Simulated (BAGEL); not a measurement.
# CH5NSi (SMILES C[Si]N): RI-MP2/def2-SVPD (density fitting with qzvpp-jkfit)

Aim: the energy change on altering one bond length of CH5NSi at RI-MP2/def2-SVPD (density fitting with qzvpp-jkfit), from 2 runs. 

Program for the calculation: BAGEL 1.2.2.

## (1) The molecule

CH5NSi: 8 atoms, total charge 0, spin state singlet. SMILES: `C[Si]N`. Geometry: relaxed at PBE0-D4/def2-TZVP. This is one conformer, not always the lowest.

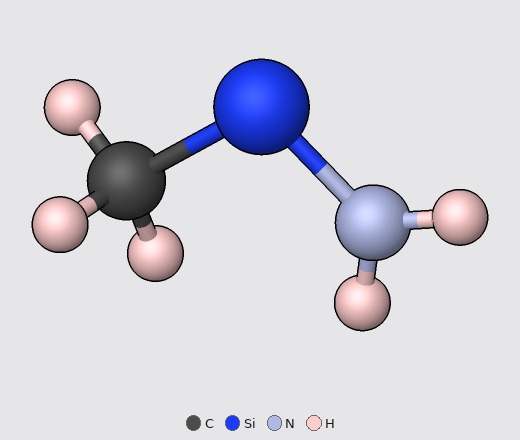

The structure, seen from a chosen angle (carbon dark grey, silicon blue, nitrogen light blue, hydrogen pink).

## (2) The energy at RI-MP2/def2-SVPD (density fitting with qzvpp-jkfit)

The input, job.json:

```json
{ "bagel" : [

{
  "title" : "molecule",
  "basis" : "def2-svpd.json",
  "df_basis" : "qzvpp-jkfit",
  "angstrom" : "true",
  "geometry" : [
    { "atom" : "C", "xyz" : [      -0.660000,       0.824700,      -0.552100 ] },
    { "atom" : "Si", "xyz" : [       0.963800,       0.653800,       0.427700 ] },
    { "atom" : "N", "xyz" : [       0.932200,      -1.034400,       0.690700 ] },
    { "atom" : "H", "xyz" : [      -1.026400,      -0.101800,      -1.004300 ] },
    { "atom" : "H", "xyz" : [      -0.562500,       1.583400,      -1.334100 ] },
    { "atom" : "H", "xyz" : [      -1.431400,       1.195000,       0.135900 ] },
    { "atom" : "H", "xyz" : [       1.651200,      -1.501900,       1.220100 ] },
    { "atom" : "H", "xyz" : [       0.225200,      -1.675700,       0.360300 ] }
  ]
},

{
  "title" : "hf"
},

{
  "title" : "mp2",
  "ncore" : 7
}

]}
```

The basis set def2-SVPD is read from a file made from the Basis Set Exchange's data (not shown).

The run is started by

```console
$ BAGEL_NUM_THREADS=1 BAGEL job.json > job.out
```

The program printed:

```text
* using 1 threads per process

  ===============================================================
  ===============================================================

  *** Geometry ***

  { "atom" : "C", "xyz" : [     -1.247219,      1.558457,     -1.043318 ] },
  { "atom" : "Si", "xyz" : [      1.821318,      1.235503,      0.808236 ] },
  { "atom" : "N", "xyz" : [      1.761603,     -1.954733,      1.305234 ] },
  { "atom" : "H", "xyz" : [     -1.939615,     -0.192374,     -1.897852 ] },
  { "atom" : "H", "xyz" : [     -1.062971,      2.992192,     -2.521084 ] },
  { "atom" : "H", "xyz" : [     -2.704954,      2.258223,      0.256814 ] },
  { "atom" : "H", "xyz" : [      3.120316,     -2.838180,      2.305655 ] },
  { "atom" : "H", "xyz" : [      0.425566,     -3.166614,      0.680868 ] },

  Number of auxiliary basis functions:      370

  Since a DF basis is specified, we compute 2- and 3-index integrals:
    o Being stored without compression. Storage requirement is 0.032 GB

  Number of basis functions:      104
  Number of electrons      :       32

    * METHOD: MOLECULE                             0.14

  *** RHF ***

  === Nuclear Repulsion ===
   100.3690905671

      * DIIS with orbital gradients will be used.

  === RHF iteration (def2-svpd.json) ===
      0       -383.77390201          0.01980957           0.05
      1       -383.93185929          0.01294575           0.05
      2       -383.99829673          0.00181624           0.05
      3       -384.00066923          0.00071137           0.05
      4       -384.00097082          0.00013293           0.05
      5       -384.00098731          0.00002951           0.04
      6       -384.00098829          0.00000894           0.04
      7       -384.00098837          0.00000232           0.04
      8       -384.00098838          0.00000114           0.04
      9       -384.00098838          0.00000034           0.05
     10       -384.00098838          0.00000017           0.05
     11       -384.00098838          0.00000008           0.05
     12       -384.00098838          0.00000002           0.05
     13       -384.00098838          0.00000001           0.05
    * SCF iteration converged.

    * Permanent dipole moment:
           (    0.358511,     0.700487,     0.093796) a.u.

    * METHOD: HF                                   0.78

  *** RHF ***

  === Nuclear Repulsion ===
   100.3690905671

      * DIIS with orbital gradients will be used.

  === RHF iteration (def2-svpd.json) ===
      0       -384.00098838          0.00000000           0.05
    * SCF iteration converged.

    * Permanent dipole moment:
           (    0.358510,     0.700487,     0.093796) a.u.

  === DF-MP2 calculation ===

    * freezing 7 orbitals
    * 3-index integral transformation done
    * assembly done

      MP2 correlation energy:   -0.4257987813      0.04

      MP2 total energy:       -384.4267871597

    * METHOD: MP2                                  0.14

  ===============================================================
```

It took 1.2 s on 1 thread of Arm Neoverse V2, shared host; peak memory 0.11 GiB.

## (3) The distorted shape at the same level

The input, input.json:

```json
{ "bagel" : [

{
  "title" : "molecule",
  "basis" : "def2-svpd.json",
  "df_basis" : "qzvpp-jkfit",
  "angstrom" : true,
  "geometry" : [
    { "atom" : "C", "xyz" : [      -0.689251,       0.597085,      -0.317495 ] },
    { "atom" : "Si", "xyz" : [       0.934549,       0.426185,       0.662305 ] },
    { "atom" : "N", "xyz" : [       0.902949,      -1.262015,       0.925305 ] },
    { "atom" : "H", "xyz" : [      -1.055651,      -0.329415,      -0.769695 ] },
    { "atom" : "H", "xyz" : [      -0.562500,       1.583400,      -1.334100 ] },
    { "atom" : "H", "xyz" : [      -1.460651,       0.967385,       0.370505 ] },
    { "atom" : "H", "xyz" : [       1.621949,      -1.729515,       1.454705 ] },
    { "atom" : "H", "xyz" : [       0.195949,      -1.903315,       0.594905 ] }
  ]
},

{
  "title" : "hf"
},

{
  "title" : "mp2",
  "ncore" : 7
}

]}
```

The basis set def2-SVPD is read from a file made from the Basis Set Exchange's data (not shown).

The run is started by

```console
$ BAGEL_NUM_THREADS=1 BAGEL input.json > input.out
```

The program printed:

```text
* using 1 threads per process

  ===============================================================
  ===============================================================

  *** Geometry ***

  { "atom" : "C", "xyz" : [     -1.302496,      1.128327,     -0.599979 ] },
  { "atom" : "Si", "xyz" : [      1.766042,      0.805373,      1.251575 ] },
  { "atom" : "N", "xyz" : [      1.706326,     -2.384863,      1.748573 ] },
  { "atom" : "H", "xyz" : [     -1.994891,     -0.622504,     -1.454513 ] },
  { "atom" : "H", "xyz" : [     -1.062971,      2.992192,     -2.521084 ] },
  { "atom" : "H", "xyz" : [     -2.760230,      1.828093,      0.700153 ] },
  { "atom" : "H", "xyz" : [      3.065039,     -3.268310,      2.748994 ] },
  { "atom" : "H", "xyz" : [      0.370290,     -3.596744,      1.124208 ] },

  Number of auxiliary basis functions:      370

  Since a DF basis is specified, we compute 2- and 3-index integrals:
    o Being stored without compression. Storage requirement is 0.032 GB

  Number of basis functions:      104
  Number of electrons      :       32

    * METHOD: MOLECULE                             0.14

  *** RHF ***

  === Nuclear Repulsion ===
    99.2685130873

      * DIIS with orbital gradients will be used.

  === RHF iteration (def2-svpd.json) ===
      0       -383.74040217          0.01926110           0.05
      1       -383.88847160          0.01316556           0.05
      2       -383.95817995          0.00176914           0.05
      3       -383.96064706          0.00061747           0.05
      4       -383.96087686          0.00013618           0.05
      5       -383.96089279          0.00002751           0.05
      6       -383.96089360          0.00000797           0.04
      7       -383.96089367          0.00000201           0.04
      8       -383.96089367          0.00000097           0.04
      9       -383.96089367          0.00000029           0.04
     10       -383.96089367          0.00000014           0.05
     11       -383.96089367          0.00000006           0.05
     12       -383.96089367          0.00000002           0.05
     13       -383.96089367          0.00000001           0.05
    * SCF iteration converged.

    * Permanent dipole moment:
           (    0.352107,     0.794141,     0.004081) a.u.

    * METHOD: HF                                   0.79

  *** RHF ***

  === Nuclear Repulsion ===
    99.2685130873

      * DIIS with orbital gradients will be used.

  === RHF iteration (def2-svpd.json) ===
      0       -383.96089367          0.00000000           0.05
    * SCF iteration converged.

    * Permanent dipole moment:
           (    0.352106,     0.794141,     0.004081) a.u.

  === DF-MP2 calculation ===

    * freezing 7 orbitals
    * 3-index integral transformation done
    * assembly done

      MP2 correlation energy:   -0.4291591501      0.04

      MP2 total energy:       -384.3900528202

    * METHOD: MP2                                  0.14

  ===============================================================
```

Run time: 1.2 s. Hardware: 1 thread of Arm Neoverse V2, shared host; peak memory 0.11 GiB.

## (4) Results

At RI-MP2/def2-SVPD (density fitting with qzvpp-jkfit), 7 core orbitals frozen:

| quantity | value |
| --- | --- |
| first shape: total energy | -384.42679 Eh |
| first shape: correlation energy (7 core orbitals frozen) | -425.8 mEh |
| distorted shape: total energy | -384.39005 Eh |
| distorted shape: correlation energy (7 core orbitals frozen) | -429.2 mEh |
| energy change with the C1–H5 bond stretched from 1.094 to 1.422 Å | 1.000 eV |

**Reading.** With the C1–H5 bond stretched from 1.094 to 1.422 Å the energy rises by 1.00 eV (23.1 kcal/mol). The first shape isn't relaxed at this level, so the change isn't measured from a minimum.
